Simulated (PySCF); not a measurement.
# C5H9FSe: a tour of settings, part 2 of 2

PySCF 2.14.0. Atoms count from 0. The steps go on from the part before.

## 4. Spin-spin couplings: PBE0/6-31G in cyclohexane

What the job is given:

```
{"job": {"kind": "j", "xc": "PBE0", "basis": "6-31G", "solvent": "cyclohexane"}, "charge": 0, "multiplicity": 1}
C     -0.766523     1.444913     0.019850
C     -0.752142    -0.023150    -0.372587
C     -1.247933    -0.991770     0.704255
Se     0.034077    -2.413266     0.182858
C      0.620030    -0.663260    -0.637641
C      1.831343    -0.075047     0.042590
F      0.874273    -0.792940    -1.976979
H     -1.792377     1.765788     0.188141
H     -0.202335     1.610422     0.934542
H     -0.340865     2.055768    -0.772898
H     -1.342854    -0.159464    -1.283814
H     -1.026230    -0.651494     1.715548
H     -2.290475    -1.293116     0.631882
H      2.036912     0.916093    -0.358631
H      2.694122    -0.712570    -0.142506
H      1.663378    -0.007961     1.113979
```

Method: PBE0/6-31G indirect spin-spin coupling, non-relativistic, IEF-PCM cyclohexane.

Output:

```text
coarse grid: 60784 points
cycle   1  E = -2696.2067691921  dE = -5.976e-02  |g| = 5.930e-01  |ddm| = 3.814e+00
cycle   2  E = -2696.1551351987  dE =  5.163e-02  |g| = 8.188e-01  |ddm| = 1.354e+00
cycle   3  E = -2696.2804987117  dE = -1.254e-01  |g| = 8.374e-02  |ddm| = 7.667e-01
cycle   4  E = -2696.2821406754  dE = -1.642e-03  |g| = 2.171e-02  |ddm| = 1.186e-01
cycle   5  E = -2696.2822486850  dE = -1.080e-04  |g| = 6.988e-03  |ddm| = 4.161e-02
cycle   6  E = -2696.2822623645  dE = -1.368e-05  |g| = 1.502e-03  |ddm| = 1.264e-02
cycle   7  E = -2696.2822627306  dE = -3.661e-07  |g| = 4.534e-04  |ddm| = 1.660e-03
final grid: 129072 points
cycle   8  E = -2696.2822535700  dE = -9.154e-09  |g| = 5.475e-04  |ddm| = 1.674e-03
cycle   9  E = -2696.2822535087  dE =  6.133e-08  |g| = 7.196e-04  |ddm| = 1.543e-03
cycle  10  E = -2696.2822536461  dE = -1.374e-07  |g| = 7.323e-05  |ddm| = 9.247e-04
cycle  11  E = -2696.2822536473  dE = -1.210e-09  |g| = 6.978e-06  |ddm| = 1.041e-04
cycle  12  E = -2696.2822536473  dE = -1.364e-11  |g| = 3.602e-06  |ddm| = 1.371e-05
converged SCF energy = -2696.2822536473

Indirect spin-spin couplings (Hz)
  i      j    bonds     total        FC       PSO       DSO        SD
  0 C    1 C    1     44.125    44.206    -0.353     0.272         -
  0 C    2 C    2     -1.594    -1.574    -0.074     0.054         -
  0 C    4 C    2     -1.892    -1.974    -0.006     0.087         -
  0 C    5 C    3      2.037     1.991    -0.002     0.048         -
  0 C    6 F    3     -0.827    -1.099     0.449    -0.060    -0.117
  0 C    7 H    1    143.332   141.400     1.101     0.830         -
  0 C    8 H    1    143.890   141.947     1.043     0.901         -
  0 C    9 H    1    142.306   140.367     1.083     0.856         -
  0 C   10 H    2     -4.455    -4.570     0.100     0.014         -
  0 C   11 H    3      5.101     4.890    -0.007     0.218         -
  0 C   12 H    3      0.840     0.869     0.089    -0.118         -
  0 C   13 H    4      0.286     0.075    -0.065     0.276         -
  0 C   14 H    4      0.875     0.997     0.151    -0.273         -
  0 C   15 H    4      0.464     0.324    -0.059     0.198         -
  1 C    2 C    1     44.150    43.555     0.236     0.358         -
  1 C    4 C    1     50.397    50.121    -0.162     0.439         -
  1 C    5 C    2      0.312     0.288    -0.036     0.059         -
  1 C    6 F    2     28.324    25.272     0.853     0.270     1.929
  1 C    7 H    2     -4.453    -4.653     0.111     0.089         -
  1 C    8 H    2     -5.321    -5.472     0.039     0.112         -
  1 C    9 H    2     -4.512    -4.676     0.068     0.096         -
  1 C   10 H    1    164.099   162.079     0.496     1.525         -
  1 C   11 H    2     -3.813    -4.139     0.144     0.181         -
  1 C   12 H    2     -4.034    -4.261     0.120     0.107         -
  1 C   13 H    3      2.475     2.364    -0.017     0.128         -
  1 C   14 H    3      7.278     7.443     0.149    -0.315         -
  1 C   15 H    3      0.575     0.406    -0.065     0.234         -
  2 C    4 C    2     -5.840    -5.955    -0.051     0.167         -
  2 C    5 C    3     -0.096    -0.130     0.031     0.004         -
  2 C    6 F    3     10.522    11.911    -1.248    -0.213     0.072
  2 C    7 H    3      2.857     2.657     0.024     0.176         -
  2 C    8 H    3      3.255     3.047    -0.017     0.225         -
  2 C    9 H    3     13.010    13.141     0.155    -0.286         -
  2 C   10 H    2     -6.206    -6.579     0.136     0.236         -
  2 C   11 H    1    159.757   158.060     0.316     1.381         -
  2 C   12 H    1    159.670   158.077     0.289     1.304         -
  2 C   13 H    4     -0.873    -0.789     0.114    -0.198         -
  2 C   14 H    4     -0.434    -0.264     0.152    -0.322         -
  2 C   15 H    4      0.243     0.045    -0.077     0.276         -
  4 C    5 C    1     48.639    49.489    -1.220     0.369         -
  4 C    6 F    1   -308.845  -318.329    -2.010     1.578     9.916
  4 C    7 H    3     12.325    12.376     0.149    -0.200         -
  4 C    8 H    3      1.934     1.668    -0.026     0.292         -
  4 C    9 H    3      3.148     2.928    -0.063     0.283         -
  4 C   10 H    2     -7.765    -8.316     0.088     0.462         -
  4 C   11 H    3      0.561     0.385     0.028     0.148         -
  4 C   12 H    3     10.928    11.149     0.031    -0.252         -
  4 C   13 H    2     -6.956    -7.208    -0.053     0.305         -
  4 C   14 H    2     -8.687    -8.833    -0.192     0.338         -
  4 C   15 H    2     -1.229    -1.474    -0.138     0.384         -
  5 C    6 F    2     24.961    27.219    -2.859     0.153     0.447
  5 C    7 H    4      0.384     0.499     0.139    -0.254         -
  5 C    8 H    4      0.596     0.325    -0.090     0.361         -
  5 C   10 H    3      2.182     2.337     0.172    -0.326         -
  5 C   13 H    1    143.026   141.012     1.011     1.003         -
  5 C   14 H    1    149.309   147.328     0.964     1.016         -
  5 C   15 H    1    146.214   144.184     0.971     1.058         -
  6 F    7 H    4      0.194     0.331     0.814    -0.958     0.007
  6 F    8 H    4      0.399     0.381     0.836    -0.791    -0.027
  6 F    9 H    4      0.800     0.193     0.378     0.449    -0.220
  6 F   10 H    3     18.678    17.984    -0.020     1.428    -0.714
  6 F   11 H    4      4.494     5.740     0.128    -1.575     0.201
  6 F   12 H    4     -1.339    -0.293     0.331    -1.170    -0.206
  6 F   13 H    3      3.274     2.160     1.001     0.372    -0.260
  6 F   14 H    3      5.004     4.379     0.444     0.526    -0.344
  6 F   15 H    3     37.772    39.562    -0.205    -1.559    -0.025
  7 H    8 H    2    -19.521   -18.351     0.906    -2.077         -
  7 H    9 H    2    -20.706   -19.480     0.980    -2.206         -
  7 H   10 H    3      4.265     4.120    -0.049     0.194         -
  7 H   13 H    5     -0.437     0.060     0.402    -0.899         -
  7 H   14 H    5     -0.881    -0.041     0.637    -1.476         -
  7 H   15 H    5     -0.381    -0.008     0.337    -0.709         -
  8 H    9 H    2    -18.773   -17.623     0.892    -2.043         -
  8 H   10 H    3     11.750    13.097     0.952    -2.298         -
  8 H   11 H    4      0.809    -0.410    -0.798     2.018         -
  8 H   12 H    4     -0.765    -0.267     0.380    -0.877         -
  8 H   13 H    5      0.898     0.036    -0.618     1.481         -
  8 H   14 H    5     -0.405     0.021     0.378    -0.804         -
  8 H   15 H    5      1.405    -0.103    -0.970     2.478         -
  9 H   10 H    3      3.561     3.405    -0.043     0.200         -
  9 H   11 H    4     -0.863    -0.207     0.549    -1.204         -
  9 H   12 H    4     -1.102    -0.362     0.601    -1.341         -
  9 H   13 H    5      1.194     0.109    -0.752     1.836         -
  9 H   14 H    5     -0.527    -0.034     0.390    -0.883         -
 10 H   11 H    3      9.019    10.160     0.876    -2.017         -
 10 H   12 H    3     10.461     9.756    -0.275     0.980         -
 10 H   13 H    4     -0.874    -0.411     0.382    -0.845         -
 10 H   15 H    4     -0.839     0.015     0.697    -1.551         -
 11 H   12 H    2    -14.822   -14.315     0.793    -1.300         -
 11 H   14 H    5     -0.500     0.000     0.318    -0.818         -
 11 H   15 H    5      1.405     0.059    -0.767     2.113         -
 12 H   13 H    5     -0.968    -0.091     0.608    -1.484         -
 12 H   14 H    5     -1.322    -0.101     0.634    -1.855         -
 12 H   15 H    5     -0.818    -0.109     0.419    -1.128         -
 13 H   14 H    2    -19.621   -18.766     0.934    -1.789         -
 13 H   15 H    2    -19.279   -18.390     0.877    -1.766         -
 14 H   15 H    2    -20.195   -19.410     0.866    -1.651         -
```

It took 56 s on 1 thread, shared host.

The basis is not made for couplings: without tight functions at the nuclei these values are rough.

Couplings of 1 Hz or more, nine at most for each number of bonds, with means over like pairs (isotopes 13C, 19F, 1H):

```
   pair  bonds  J (Hz)  Fermi contact (Hz)  dihedral (°)
  C4–F6      1  -308.8              -318.3             –
 C1–H10      1   164.1               162.1             –
 C2–H11      1   159.8               158.1             –
 C2–H12      1   159.7               158.1             –
 C5–H13      1   146.2               144.2             –
  C0–H7      1   143.2               141.2             –
  C1–C4      1    50.4                50.1             –
  C4–C5      1    48.6                49.5             –
  C1–C2      1    44.1                43.6             –
  C1–F6      2    28.3                25.3             –
  C5–F6      2    25.0                27.2             –
H13–H14      2   -19.7               -18.9             –
  H7–H8      2   -19.7               -18.5             –
H11–H12      2   -14.8               -14.3             –
 C4–H10      2    -7.8                -8.3             –
 C2–H10      2    -6.2                -6.6             –
  C2–C4      2    -5.8                -6.0             –
 C4–H13      2    -5.6                -5.8             –
 F6–H10      3    18.7                18.0            20
 F6–H13      3    15.3                15.4             –
 C4–H12      3    10.9                11.1             –
  C2–F6      3    10.5                11.9             –
H10–H12      3    10.5                 9.8           -27
H10–H11      3     9.0                10.2          -156
 H7–H10      3     6.5                 6.9             –
  C2–H7      3     6.4                 6.3             –
  C4–H7      3     5.8                 5.7             –
 F6–H11      4     4.5                 5.7             –
 F6–H12      4    -1.3                -0.3             –
```

The spin-dipole term was solved for some atoms only; pairs without it lack that part.

The response was solved for the nuclei of C, F, H alone, so couplings that need other nuclei can be missing.

Joined with the shifts from before (PBE0/pcSseg-1, unscaled), the couplings predict the line list below for 300 MHz.

1H NMR δ 3.77 (m, 1H), 2.83 (m, 1H), 2.48 (ddd, J = 14.8, 9.0, 4.5 Hz, 1H), 1.91 (dd, J = 15.3, 1.0 Hz, 3H), 1.06 (d, J = 6.5 Hz, 3H).

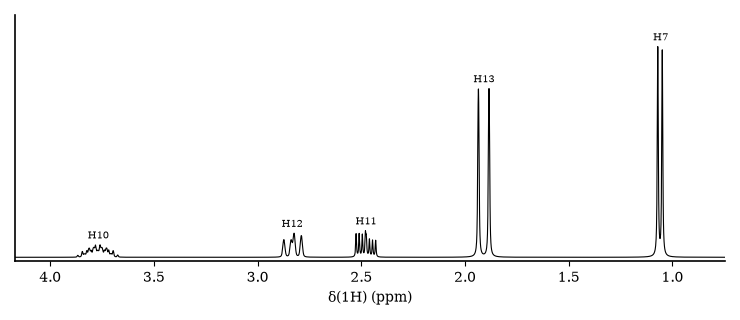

Simulated proton spectrum at 300 MHz, by exact diagonalisation of each spin system; lines 1.2 Hz wide, exchangeable protons uncoupled.

## 5. TDDFT and polarisability: PBE0/pcSseg-0

Same as in step 4 but for these lines:

```diff
@@ -1,2 +1,2 @@
-{"job": {"kind": "j", "xc": "PBE0", "basis": "6-31G", "solvent": "cyclohexane"}, "charge": 0, "multiplicity": 1}
+{"job": {"kind": "uv", "xc": "PBE0", "basis": "pcSseg-0", "nstates": 12, "ntriplets": 2, "tda": false, "max_iter": 3, "scf": {"max_cycle": 70}}, "charge": 0, "multiplicity": 1}
 C     -0.766523     1.444913     0.019850
```

Level: TDDFT PBE0/pcSseg-0, vertical, gas phase, core orbitals frozen in the response.

Output:

```text
final grid: 129072 points
cycle   1  E = -2693.2786906932  dE = -7.423e-01  |g| = 5.334e-01  |ddm| = 4.367e+00
cycle   2  E = -2693.2247760184  dE =  5.391e-02  |g| = 7.757e-01  |ddm| = 2.070e+00
cycle   3  E = -2693.3396501140  dE = -1.149e-01  |g| = 6.547e-02  |ddm| = 1.158e+00
cycle   4  E = -2693.3404343768  dE = -7.843e-04  |g| = 3.237e-02  |ddm| = 1.402e-01
cycle   5  E = -2693.3407035021  dE = -2.691e-04  |g| = 5.185e-03  |ddm| = 7.504e-02
cycle   6  E = -2693.3407114508  dE = -7.949e-06  |g| = 2.246e-03  |ddm| = 1.775e-02
cycle   7  E = -2693.3407126674  dE = -1.217e-06  |g| = 5.669e-04  |ddm| = 3.787e-03
cycle   8  E = -2693.3407127431  dE = -7.562e-08  |g| = 5.763e-05  |ddm| = 9.625e-04
cycle   9  E = -2693.3407127438  dE = -7.767e-10  |g| = 2.205e-05  |ddm| = 1.834e-04
converged SCF energy = -2693.3407127438

Static polarisability (au): isotropic 65.671, principal 51.561 67.891 77.561

Singlet excitations
state   eV       nm        f      main configurations
  1   4.1733    297.1   0.00005   H->L 1.00
  2   6.4290    192.9   0.07783   H-1->L 0.84, H->L+1 0.09
  3   6.4780    191.4   0.01030   H->L+1 0.85, H-1->L 0.08
  4   7.2999    169.8   0.00352   H->L+2 0.78, H-2->L 0.14
  5   7.3893    167.8   0.00263   H-2->L 0.57, H-3->L 0.19, H->L+2 0.14
  6   7.6850    161.3   0.00093   H->L+3 0.92
  7   7.8876    157.2   0.03475   H-3->L 0.63, H-1->L+1 0.18, H-2->L 0.11
  8   8.3758    148.0   0.00366   H->L+4 0.93
  9   8.3898    147.8   0.00453   H-4->L 0.97
 10   8.6164    143.9   0.11548   H-1->L+1 0.55, H-2->L+1 0.10
 11   8.9201    139.0   0.02497   H-1->L+2 0.60, H-2->L+1 0.21
 12   9.0198    137.5   0.03929   H->L+5 0.66, H-2->L+1 0.18

Triplet excitations (Tamm-Dancoff, eV): 3.5745 5.1782
```

Wall time 33 s (1 thread, shared host).

Diagnosis: The SCF converged, but the response equations did not within 3 iterations. Cure: allow more iterations. Numbers from the part that failed are no properties of the molecule.

## 6. TDDFT and polarisability: CAM-B3LYP/def2-SVP

Same as in step 5 but for these lines:

```diff
@@ -1,2 +1,2 @@
-{"job": {"kind": "uv", "xc": "PBE0", "basis": "pcSseg-0", "nstates": 12, "ntriplets": 2, "tda": false, "max_iter": 3, "scf": {"max_cycle": 70}}, "charge": 0, "multiplicity": 1}
+{"job": {"kind": "uv", "xc": "CAM-B3LYP", "basis": "def2-SVP", "nstates": 6, "ntriplets": 2, "tda": false}, "charge": 0, "multiplicity": 1}
 C     -0.766523     1.444913     0.019850
```

With the program's defaults for keys left out, this is: TDDFT CAM-B3LYP/def2-SVP, vertical, gas phase, core orbitals frozen in the response.

Output:

```text
coarse grid: 60784 points
cycle   1  E = -2696.7138613660  dE =  2.044e-02  |g| = 6.094e-01  |ddm| = 4.161e+00
cycle   2  E = -2696.6884195219  dE =  2.544e-02  |g| = 7.674e-01  |ddm| = 1.326e+00
cycle   3  E = -2696.7934245466  dE = -1.050e-01  |g| = 6.415e-02  |ddm| = 7.171e-01
cycle   4  E = -2696.7942380880  dE = -8.135e-04  |g| = 2.455e-02  |ddm| = 9.504e-02
cycle   5  E = -2696.7943901080  dE = -1.520e-04  |g| = 6.321e-03  |ddm| = 3.882e-02
cycle   6  E = -2696.7944025376  dE = -1.243e-05  |g| = 1.560e-03  |ddm| = 1.139e-02
cycle   7  E = -2696.7944033001  dE = -7.624e-07  |g| = 7.067e-04  |ddm| = 3.697e-03
final grid: 129072 points
cycle   8  E = -2696.7943597683  dE = -5.560e-08  |g| = 7.561e-04  |ddm| = 2.117e-03
cycle   9  E = -2696.7943597376  dE =  3.073e-08  |g| = 8.470e-04  |ddm| = 1.647e-03
cycle  10  E = -2696.7943598903  dE = -1.527e-07  |g| = 4.295e-05  |ddm| = 8.420e-04
cycle  11  E = -2696.7943598910  dE = -6.767e-10  |g| = 1.708e-05  |ddm| = 9.474e-05
converged SCF energy = -2696.7943598910

Static polarisability (au): isotropic 72.759, principal 59.571 74.326 84.379

Singlet excitations
state   eV       nm        f      main configurations
  1   4.0197    308.4   0.00004   H->L 0.99
  2   6.3741    194.5   0.07466   H-1->L 0.94
  3   6.4974    190.8   0.00042   H->L+1 0.51, H->L+2 0.46
  4   7.3310    169.1   0.00836   H->L+2 0.40, H->L+1 0.39, H->L+4 0.13
  5   7.5187    164.9   0.01334   H-2->L 0.73
  6   7.7708    159.6   0.00977   H->L+3 0.86

Triplet excitations (Tamm-Dancoff, eV): 3.4721 5.1295
```

Run time: 77 s. Hardware: 1 thread, shared host.

In short: HOMO -7.44 eV, LUMO 0.81 eV; lowest singlet 4.02 eV.

## 7. Comparing the runs: electronic excitations

Excitations and ground-state properties, with basis size and wall time:

```
               run  lowest singlet (eV)  brightest (eV)      f  gap (eV)  α (Å³)  μ (D)  functions     time
    PBE0/def2-SVPD                 3.88            6.04  0.056      5.55   12.89   2.74        236  2.5 min
CAM-B3LYP/def2-SVP                 4.02            6.37  0.075      8.25   10.78   2.50        161     77 s
```

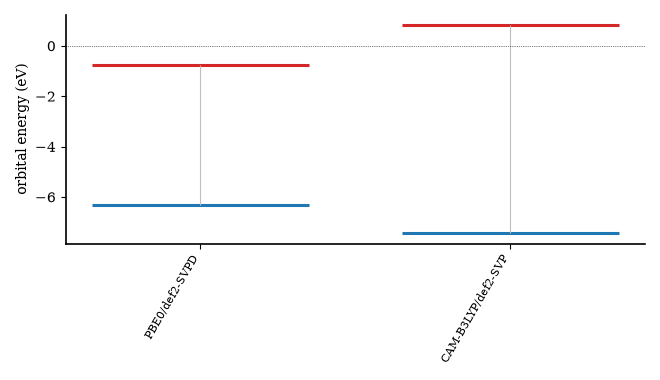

HOMO (blue) and LUMO (red) run by run.

## 8. Summary of results

What follows sums up all 2 parts.

```
                                                              quantity                                            value
                                13C shifts against TMS (PBE0/pcSseg-1)                115.3, 52.7, 28.3, 24.1, 18.8 ppm
1H shifts against TMS (PBE0/pcSseg-1, means over atoms taken as alike)                 3.77, 2.83, 2.48, 1.91, 1.06 ppm
                             77Se shifts against Me2Se (PBE0/pcSseg-1)                                          508 ppm
                              19F shifts against CFCl3 (PBE0/pcSseg-1)                                       -109.7 ppm
                                 surface potential, least and greatest                               -1.15 V and 0.92 V
                                       lowest singlet (PBE0/def2-SVPD)                      3.88 eV (319 nm), f = 0.000
                              brightest single state of those computed                      state 4, 6.04 eV, f = 0.056
                                                        lowest triplet                                          3.38 eV
                            largest coupling of the table (PBE0/6-31G)                         1J(C,F) C4–F6, -308.8 Hz
                                           range of the lowest singlet                                  3.88 to 4.02 eV
                                         property runs in this session  5, of which 1 failed and 0 gave unsound results
```

Single values in the summary come from the first run of each kind that ended normally (PBE0/pcSseg-1; PBE0/def2-SVPD; PBE0/6-31G), which need not be the best level. C4 (fully substituted sp3 carbon bonded to F and Se) lies farthest downfield among carbon, at 115.3 ppm; pulled downfield by the heteroatom. At PBE0/pcSseg-1: The largest span, 1670 ppm, is at Se3, where the paramagnetic term is -1750 ppm. At PBE0/pcSseg-1, counted by nearest atom on the grid, the HOMO lies on Se3 83 %, the LUMO on Se3 51 %; C4 18 %. The lowest singlet, at 3.88 eV, is HOMO→LUMO 0.99 and is dark; of the 6 states computed, the strongest absorption comes from state 4 at 6.04 eV. The lowest triplet lies 0.50 eV below the lowest singlet (triplets in Tamm-Dancoff, singlets in full TDDFT). In the run at PBE0/6-31G, the largest coupling of the table is C4–F6, -308.8 Hz, of which the Fermi-contact term gives -318.3 Hz. Couplings across rotatable bonds belong to this one conformer; where others are populated, the observed values are averages. The lowest singlet runs from 3.88 eV (PBE0/def2-SVPD) to 4.02 eV (CAM-B3LYP/def2-SVP), while the orbital gap spans 5.55 to 8.25 eV. The lowest state need not be the same one in every run. Spin-orbit coupling is left out, which matters for shieldings and couplings at and beside the heavy atoms. Couplings from bases without tight functions are rough.
